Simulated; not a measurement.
The calculation's input:

```
crystal:
  lattice:
    - [5.94, 0.0, 0.0]
    - [-2.97, 5.1441909, 0.0]
    - [0.0, 0.0, 4.79]
  atoms:
    - { symbol: Ag, position: [0.1666666667, 0.3333333333, 0.25] }
    - { symbol: Ag, position: [0.6666666667, 0.8333333333, 0.25] }
    - { symbol: Ag, position: [0.1666666667, 0.8333333333, 0.25] }
    - { symbol: Ag, position: [0.8333333333, 0.6666666667, 0.75] }
    - { symbol: Ag, position: [0.3333333333, 0.1666666667, 0.75] }
    - { symbol: Ag, position: [0.8333333333, 0.1666666667, 0.75] }
    - { symbol: In, position: [0.6666666667, 0.3333333333, 0.25] }
    - { symbol: In, position: [0.3333333333, 0.6666666667, 0.75] }
scf:
  occupations: { method: gaussian, width: 0.1 }
output:
  forces: true
  stress: true
  eigenvalues: true
  write_density: true
  write_potential: true
  elf: true
  volumetric_format: npy
hamiltonian:
  xc: lda
relax:
  f_tol: 0.003
  max_steps: 60
  cell: { stress_tol: 0.02 }
kpoints:
  mp_grid: { grid: [8, 8, 10] }
```

Command:

```sh
dft run input.yaml --threads 16 --pin off --max-ram 32768MiB --backend cpu --events-out ev --progress --plain --runs-dir out
```

Below, planes, directions and counts refer to the conventional cell (a = 5.80 Å, b = 5.80 Å, c = 4.69 Å, α = 90.00°, β = 90.00°, γ = 120.00°).

The fields are those of the relaxed geometry.

Space group P6₃/mmc; a generated structure, not necessarily the stable one.

All numbers below come from an electronic-structure code, DFT LDA, scalar-relativistic, plane waves, PAW.

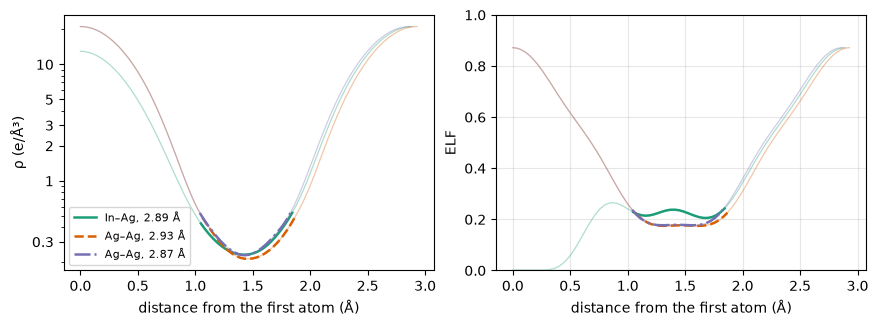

InAg$_{3}$. Valence pseudo-density and ELF along straight lines between neighbouring atoms. Thin, pale parts lie inside the atomic spheres.

In a PAW calculation such maps are meaningful between the atoms, not at the nuclei.

What can be read from the curves?

In–Ag (2.89 Å): the density is about 0.23 e/Å³ at the midpoint; the ELF is about 0.25 at the midpoint (no localised pair shows between them).
Ag–Ag (2.93 Å): ρ at the midpoint is about 0.21 e/Å³; the ELF is about 0.20 at the midpoint; no localised pair shows between them.
Ag–Ag (2.87 Å): the density is about 0.23 e/Å³ at the midpoint; the ELF is about 0.20 at the midpoint; no localised pair shows between them.

Timing: the LDA cell relaxation behind this (8 atoms in its input) took 20 s (wall time) on 16 threads of Intel Xeon Platinum 8488C (Sapphire Rapids), with a peak memory of 1.6 GiB. The host was shared with other jobs. The program was a development build.
